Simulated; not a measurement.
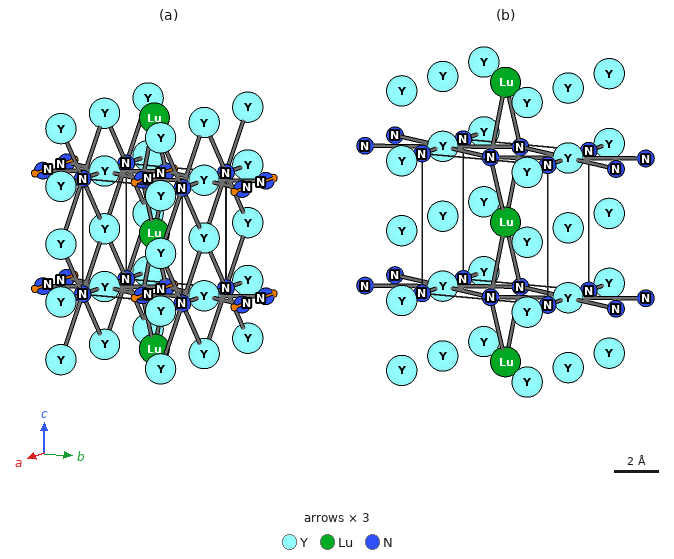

The structure of solid Y2LuN3 (a generated structure, set up in Pmmm) (coarse preliminary run) before (left) and after (right) a relaxation, at one scale. The orange arrows give the displacements (the part carried along by the change of the cell is left out), 3 times their true length.

A ball-and-stick model of the cell of the calculation, seen slightly off an axis.

All numbers below come from DFT PBE, scalar-relativistic, plane waves, PAW.

Input
```yaml
crystal:
  lattice:
    - [4.35112834, 0.0, 0.0]
    - [0.0, 5.10355552, 0.0]
    - [0.0, 0.0, 5.3509656]
  atoms:
    - { symbol: "Y", position: [0.5, 0.0, 0.0] }
    - { symbol: "Y", position: [0.5, 0.0, 0.5] }
    - { symbol: Lu, position: [0.5, 0.5, 0.5] }
    - { symbol: "N", position: [0.22886674, 0.5, 0.0] }
    - { symbol: "N", position: [0.77113326, 0.5, 0.0] }
    - { symbol: "N", position: [0.0, 0.0, 0.0] }
basis:
  ecutwfc: 420
kpoints:
  mp_grid: { grid: [4, 4, 4] }
hamiltonian:
  xc: pbe
scf:
  occupations: { method: gaussian, width: 0.1 }
  lower_state_search: "off"
output:
  forces: true
  stress: true
  eigenvalues: true
relax:
  adjacent_minimum: "off"
  f_tol: 0.04
  max_steps: 70
  cell: { stress_tol: 0.4 }
```

Run as
```bash
dft run input.yaml --threads 1 --pin off --max-ram 2560MiB --backend cpu --events-out ev --progress --plain --runs-dir out
```

Q: Describe what moved and what it gained.

A: Over 15 accepted moves (18 points after the start) the energy falls by 6.639 eV per cell of the calculation. Largest force component: 2.4 eV/Å at the start, 0.0048 eV/Å at the end. The pressure goes from −0.56 to 0.06 GPa. The line search rejected the trial step at point 5 of the run, counted from 0. At 2 points the geometry stayed and the basis and grid were re-selected for the new cell (energy shift of 0.318 eV per cell of the calculation at most each time). The largest moves relative to the cell, 0.38 Å, are those of N4 and N5. N4 goes along −a. Y and Lu stay in place. The drawn cell changes as follows: a 4.351 → 4.097 Å (−5.8 %), b 5.104 → 6.423 Å (+25.8 %), c 5.351 → 6.474 Å (+21.0 %); the volume changes by +43.4 %. Near-neighbour distances that change, for instance: N4–N5 1.992 → 1.115 Å, Y1–N4 2.811 → 3.541 Å, Y2–Lu3 2.552 → 3.211 Å, Lu3–N4 2.924 → 3.564 Å. New near contacts form, among them: N4–N5 (1.99 → 1.11 Å). The space group stays Pmmm (No. 47).

Limits of the set-up: without a dispersion correction the spacing of layers or molecules that only dispersion holds together is unreliable.

Timing: the PBE cell relaxation behind this (6 atoms in its input) took 6.5 min of wall time on one thread of Intel Xeon at 2.5 GHz (Skylake/Cascade Lake), with a peak memory of 0.52 GiB. The host was shared, and the program was a development build.
